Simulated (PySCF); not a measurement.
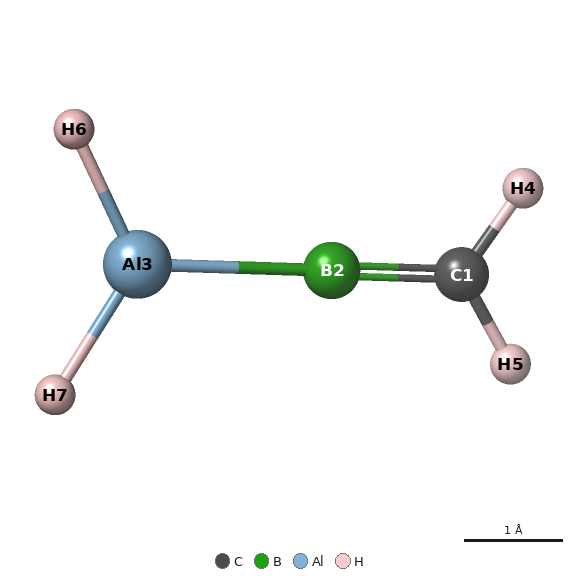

Orthographic view with a scale bar. Computed geometry: PBE0-D4/def2-TZVP optimisation. No frequency run is at hand to confirm it as a minimum.

Give an XYZ file in the frame of the picture: x to the right, y up, z towards the viewer, origin at the mean of the atomic positions.

```xyz
7
CH4AlB
C    1.67  -0.05  -0.47
B    0.34  -0.01  -0.09
Al  -1.66   0.05   0.47
H    2.30   0.83  -0.50
H    2.17  -0.97  -0.76
H   -2.31   1.44   0.87
H   -2.51  -1.29   0.49
```

The PBE0-D4/def2-TZVP relaxation behind this (7 atoms in its input) took 65 s of wall time on 2 threads of Arm Neoverse V1. The host was shared with other jobs.
